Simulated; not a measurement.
Consider SiSe2 (1T monolayer).

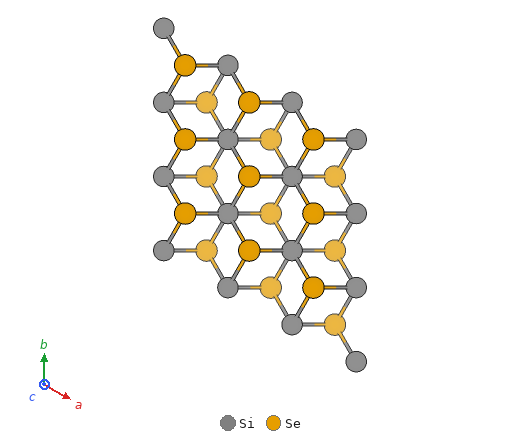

The structure (silicon grey, selenium orange). 3×3×1 cells are drawn. Some periodic images of atoms are drawn too.

The cell holds 3 atoms: 1 Si and 2 Se. Its edges and angles: a = 3.508 Å, b = 3.508 Å, c = 28.900 Å, α = 90.0°, β = 90.0°, γ = 120.0°. Vacuum lies along c.

```xyz
3
Lattice="3.5082 0.0000 0.0000 -1.7541 3.0382 0.0000 0.0000 0.0000 28.9000" Properties=species:S:1:pos:R:3
Si    0.0000    0.0000   14.4500
Se    0.0000    2.0255   15.8863
Se    1.7541    1.0127   13.0137
```

The structure was relaxed with PBE. The runs that relaxed it are not among those shown.

Gaps computed with an electronic-structure code without a self-energy: PBE 0.48 eV and HSE06 1.12 eV.

**Question.** What gap should G0W0 on PBE give (6×6×1 mesh, 597 empty bands, screening to 90 eV, PAW set soft_1 files)?

About 1.51 eV: on its mesh the run moves the gap from 0.49 eV by +1.04 eV, and the mesh misses the edges by 0.01 eV. Among the scalar-relativistic levels given, HSE06 is nearest (−0.39 eV). Bands and cutoff are finite, so the gap is not at the basis limit. The miss can reach some tenths of an eV and take either sign; the mesh is an error of its own. The mesh in the plane is coarse for a sheet; gap and any exciton binding can still move on denser ones. The many-body steps are scalar-relativistic: spin-orbit coupling is not in them.

Run times and hardware (SiSe2, 3 atoms, k-mesh 6×6×1, cutoff 420 eV), all on 4 threads of Arm Neoverse V1, shared host:

| run | level | empty bands | screening cutoff | frequencies | wall time |
| --- | --- | --- | --- | --- | --- |
| SCF and bands | PBE | – | – | – | 2.6 s |
| G0W0 | PBE | 597 | 90 eV | contour deformation | 4.6 min |
| SCF and bands | HSE06 | – | – | – | 54 s |

[Paths, hosts, dates, memory and timing lines, banners, echoed tables and standing remarks are left out of the program output.]

[Logs are printed without paths, hosts, clocks, repeated set-up lines and the standing remarks that a program may print on its own settings, such as how far it seeks lower states.]

[Runs of the session that timed out or met a known fault of the program may be left out.]

[Cells called generated may have been cut or substituted from an entry of the Crystallography Open Database or the Materials Project.]

[Hosts, paths, dates, database ids (printed as entryN), source tags and the programs' standing remarks are cut or masked in the printed files.]
